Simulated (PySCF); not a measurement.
# C6H13BSi2: what the fields show

```yaml
atoms:
  - { symbol: C, position_ang: [4.6324, 0.9747, 0.6761] }
  - { symbol: C, position_ang: [3.3035, 0.5585, 0.2832] }
  - { symbol: C, position_ang: [2.1955, 0.2099, -0.0508] }
  - { symbol: B, position_ang: [0.8104, -0.2276, -0.4398] }
  - { symbol: C, position_ang: [-0.3016, -0.3524, 0.6319] }
  - { symbol: Si, position_ang: [-1.2119, -2.0526, 0.7257] }
  - { symbol: C, position_ang: [-2.8843, -1.1300, 0.5510] }
  - { symbol: Si, position_ang: [-1.9822, 0.5492, 0.3072] }
  - { symbol: C, position_ang: [-2.1997, 1.2799, -1.4280] }
  - { symbol: H, position_ang: [4.7148, 2.0593, 0.5978] }
  - { symbol: H, position_ang: [4.8325, 0.6821, 1.7074] }
  - { symbol: H, position_ang: [5.3799, 0.5203, 0.0249] }
  - { symbol: H, position_ang: [0.5926, -0.4802, -1.5683] }
  - { symbol: H, position_ang: [0.0723, -0.0807, 1.6215] }
  - { symbol: H, position_ang: [-0.9258, -2.9802, -0.3724] }
  - { symbol: H, position_ang: [-1.0100, -2.7499, 2.0004] }
  - { symbol: H, position_ang: [-3.5068, -1.4518, -0.2796] }
  - { symbol: H, position_ang: [-3.5082, -1.1749, 1.4396] }
  - { symbol: H, position_ang: [-2.2834, 1.5726, 1.3239] }
  - { symbol: H, position_ang: [-1.5003, 2.0918, -1.5983] }
  - { symbol: H, position_ang: [-3.2031, 1.6713, -1.5644] }
  - { symbol: H, position_ang: [-2.0269, 0.5299, -2.1930] }
```

Geometry: GFN2-xTB.

Method: PySCF 2.14.0, PBE0/pcSseg-1, SCF density, gas phase, non-relativistic.

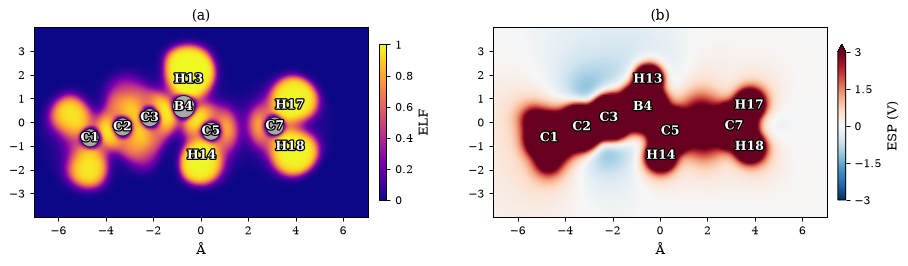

Figure 1. (a) ELF; (b) electrostatic potential on the plane of atoms B4, C5 and H14. Grey discs cover the atomic cores in the ELF map.

> Read the bonding off the picture.

Atoms in the plane: C, B and H.
C–C (1.21 Å): the ELF peaks at about 0.85 between the atoms; a multiple bond.
C–B (1.50 Å): the ELF peaks at about 0.95 between the atoms (a covalent bond).
C–H (1.09 Å): the ELF climbs to about 1 towards the hydrogen, as it does in any bond to H (a covalent bond by its length).
C–B (1.55 Å): the ELF peaks at about 0.95 between the atoms: a shared electron pair.
B–H (1.18 Å): the ELF climbs to about 1 towards the hydrogen: a covalent bond by its length.
In this plane, outside the dense part of the molecule, the potential is most negative (−1.2 V) near C3.

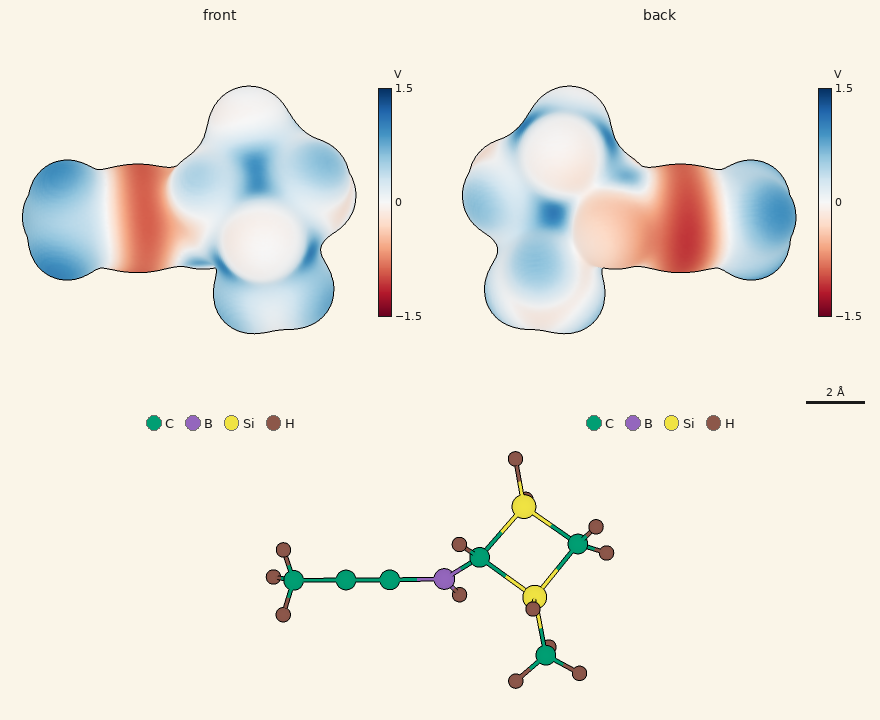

Figure 2. The electrostatic potential painted on the density surface at 0.002 e/bohr³, seen from the front and from behind; the colour scale runs from red (negative) to blue (positive). The bare structure is drawn below in the same view.

> Where is the surface potential most negative and most positive?

The most negative region (about −1.0 V) lies over C2 and C3, the most positive (about +1.0 V) over Si6, Si8 and H10.

> How polar is the molecule by this calculation?

Its dipole moment is 1.01 D.

Run time: the PBE0/pcSseg-1 NMR shielding run behind this (22 atoms in its input) took 2 min (wall time) on one thread of Arm Neoverse N1, with a peak memory of 1 GiB. The host was shared with other jobs.
